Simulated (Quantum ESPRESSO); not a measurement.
# Si₃Ge₅: an alloy's bands

An alloy of Si and Ge with 62.5 % of Ge (Si₃Ge₅, 16 atoms in one periodic arrangement; its atoms are relaxed, its cell lies between those of the end members). It has the diamond structure. The map gives the weight that the alloy's states hold at each wave vector k of the small cell. For this picture levels are drawn 120 meV wide (full width at half height); bright means much weight. Calculated in Quantum ESPRESSO with the LDA functional (a plane-wave cutoff of 544 eV and 4 × 4 × 4 k-points). Zero is the highest filled state on the path.

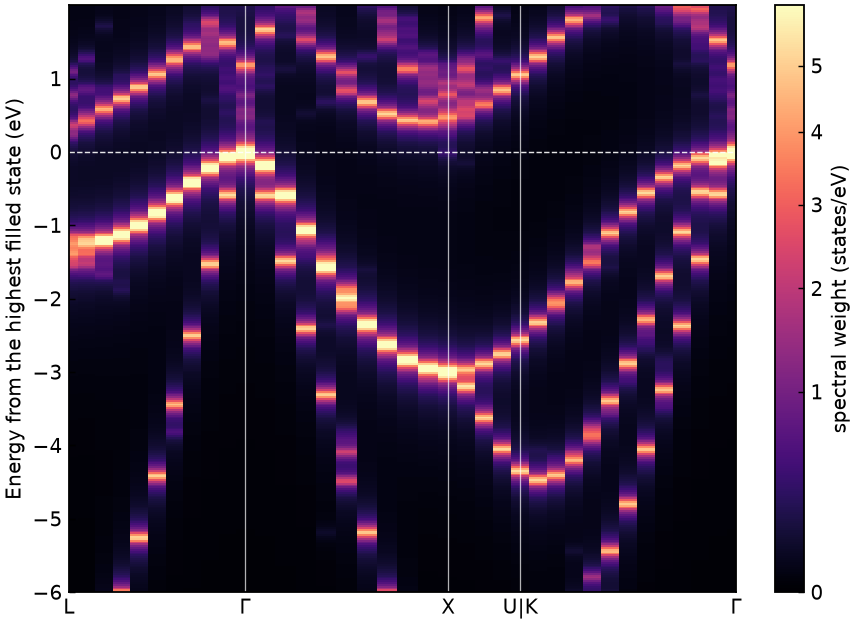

The table counts levels that hold over a fifth of a state; what lies within 0.08 eV is counted together and can hold more than one state. Of the labelled points, L and X have the lowest empty level, at 0.36 eV.

```
point  highest filled level (eV)  small-cell states held  lowest empty level (eV)  small-cell states held 
    L                      −1.15                    0.45                     0.36                     0.39
    Γ                       0.00                    2.75                     1.18                     0.76
    X                      −2.95                    1.43                     0.36                     0.24
    U                      −2.57                    0.98                     1.05                     0.94
    K                      −2.56                    0.98                     1.05                     0.94
```

Semilocal gaps are too small as a rule, and one small cell can't show the smooth broadening of a true random alloy. Spin–orbit coupling is left out.

Measured cost of this study's runs, whether or not they are used above (Quantum ESPRESSO's pw.x, LDA, Si3Ge5, 16 atoms, cutoff 544.2 eV), all on 4 MPI ranks of Arm Neoverse V1, shared host:

| run | k-mesh | wall time |
| --- | --- | --- |
| SCF | 4×4×4 | 3.4 min |
| bands at fixed density | – | 4.7 min |

Each time is that of one step. Some steps read the files of earlier runs, which need not all be listed here.

[This study's Quantum ESPRESSO runs used version 7.5.]
